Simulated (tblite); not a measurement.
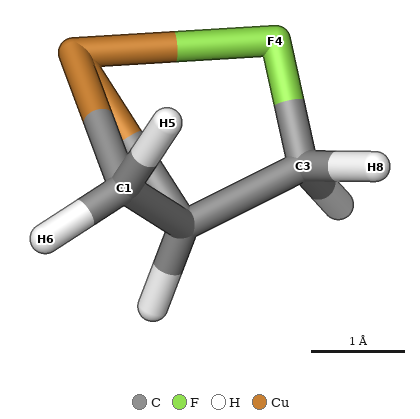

Fig. 1: The structure as given in the input (stick view, seen at a tilt; atoms are numbered from 1 in the order of the input). Sticks mark near contacts. Bond lengths as drawn: Cu–F 2.22 Å, C–C 1.36 to 1.51 Å, C–Cu 2.11 to 2.23 Å, C–F 1.41 Å and C–H 1.08 to 1.09 Å.

## C3H5CuF (charge +1): frequency calculation

The run: frequency calculation of C3H5CuF, charge +1. Method and program: GFN2-xTB harmonic vibrations, gas phase (tblite 0.8.0).

Input file
```
{"job": {"kind": "ir", "xc": "GFN2-xTB", "basis": "xTB"}, "charge": 1, "multiplicity": 1}
C      1.363788     0.459092     0.207404
C      0.443104    -0.243963    -0.495954
C     -1.003741    -0.313949    -0.069746
F     -1.021373    -0.915584     1.202035
H      1.061465     1.123087     1.011681
H      2.364176     0.597616    -0.176638
H      0.695938    -0.702996    -1.443855
H     -1.458387     0.674981     0.043914
H     -1.613273    -0.943978    -0.719996
Cu     1.157353    -1.319786     1.326276
```

The first line tells a small driver script what to run in tblite; the rest is the geometry in Å.

Hardware: 1 CPU thread, shared host.

Launched with:
```bash
OMP_NUM_THREADS=1 python <driver script> task.json out
```

The program's output
```
mode    cm-1     km/mol
  1      60.1      9.38
  2     103.5      2.16
  3     184.5     17.69
  4     234.6      7.72
  5     341.2     12.34
  6     503.2     11.57
  7     692.0      9.37
  8     902.3      6.60
  9     917.4     17.68
 10     930.4     18.07
 11     953.6     19.57
 12     981.5     74.95
 13    1091.5      7.70
 14    1141.5      4.44
 15    1233.1      1.12
 16    1274.7      2.86
 17    1357.3     10.39
 18    1408.3     18.80
 19    1568.3      9.98
 20    2959.3      5.65
 21    2994.7      2.18
 22    3017.1      8.52
 23    3052.0      5.30
 24    3093.5      5.85
ZPE 185.396  H(298)-E 204.958  G(298)-E 104.436 kJ/mol  S 337.15 J/(mol K)
```

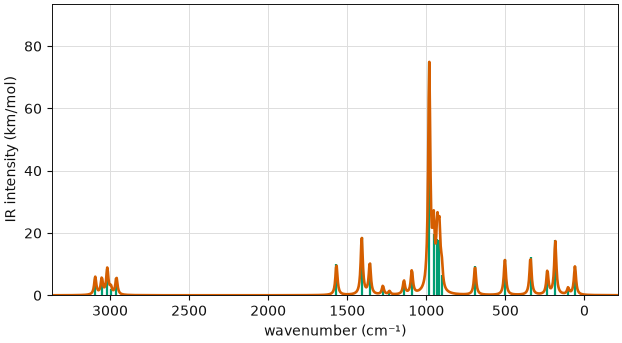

Fig. 2: Harmonic infrared spectrum, unscaled: sticks (degenerate modes added up, dark ones marked on the axis) with a Lorentzian envelope of 16 cm⁻¹ full width, scaled to the tallest stick. 24 modes from 60 to 3094 cm⁻¹, none imaginary. The strongest line is at 982 cm⁻¹ (75 km/mol).

Results in brief

```json
{"quantity": "outcome", "value": "converged"}
{"quantity": "total energy", "value": "−465.9762 eV"}
{"quantity": "zero-point energy", "value": "44.3110 kcal/mol"}
{"quantity": "peak memory", "value": "0.56 GiB"}
```

Timing: the GFN2-xTB harmonic vibrations run behind this (10 atoms in its input) took 0.44 s (wall time) on one thread of Arm Neoverse N1. The machine was shared with other jobs.
